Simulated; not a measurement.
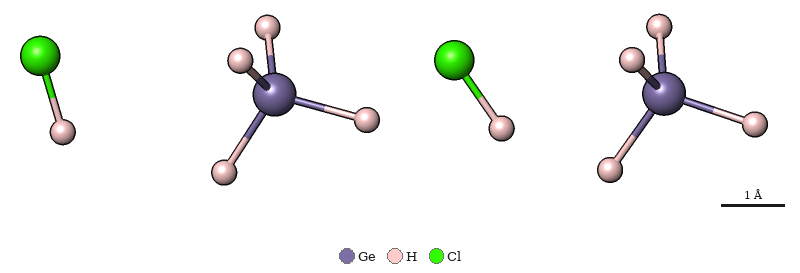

Two geometries of GeH$_{5}$Cl, drawn at one scale. One is the start of a relaxation, the other its converged end. Style: ball-and-stick. Shown at a tilt.

Method: RKS PBE0/def2-SVP. (no spin polarisation; force threshold 0.03 eV/Å; at most 50 steps)

**Which one is relaxed?**

The left one is the relaxed one. The run was meant to prepare an end point of a later path (reaction) calculation, from a guessed geometry; whether the relaxed structure still is that end point isn't judged here. An H atom moves most after the best rigid fit: 0.64 Å. By element the largest moves are H 0.64 Å, Cl 0.24 Å, Ge 0.17 Å. Some distances before and after: Cl–Ge 3.427 → 3.831 Å, Cl–H 1.331 → 1.286 Å, Ge–H 1.549 → 1.540 Å. After 10 accepted moves (13 points after the start) the energy has fallen by 7.64 kJ/mol. The largest force component goes from 1.1 to 0.0095 eV/Å. The line search rejected the trial steps at points 3, 7, 10 of the run, counted from 0. The forces were under the threshold at step 5 (counted from 0), but the run went on from there. The run took 31 s on 1 thread of Arm Neoverse V1, on a shared host, peak memory 0.15 GiB.
